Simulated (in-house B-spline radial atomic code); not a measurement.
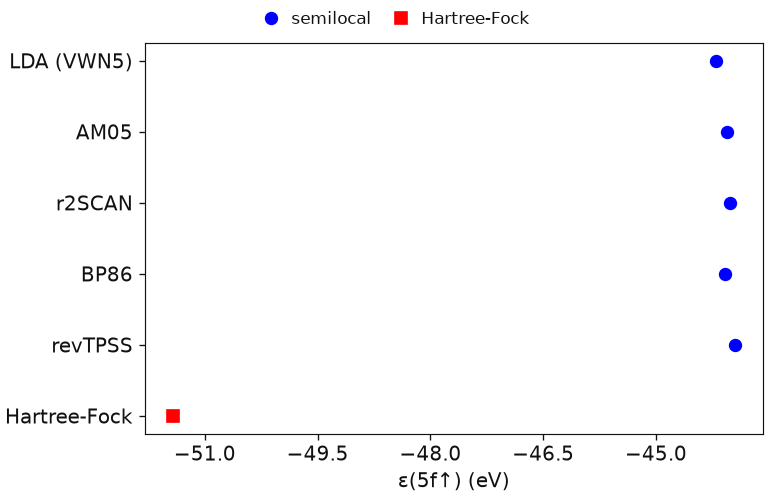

System: Pu⁴⁺ (Z = 94, 90 electrons), configuration [Rn] 5f4 (high spin). All runs are scalar-relativistic, spin-polarised and spherical, computed with an in-house B-spline radial code (spin-free X2C). Hartree-Fock is the average over the configuration. The plot shows the eigenvalue (eV) of the 5f up orbital by 6 methods.

Rank the methods.

Answer. The deepest is Hartree-Fock (−51.4) and the shallowest revTPSS (−43.9), a spread of 7.48 eV. In order (eV): Hartree-Fock (−51.4), LDA (VWN5) (−44.2), BP86 (−44.1), AM05 (−44.1), r2SCAN (−44.0), revTPSS (−43.9). On the whole, exact exchange removes self-interaction and deepens occupied levels.

Cost: 6 timed runs behind this took 0.26 to 0.68 s of wall time each (median 0.39 s), on one thread (processor not recorded).
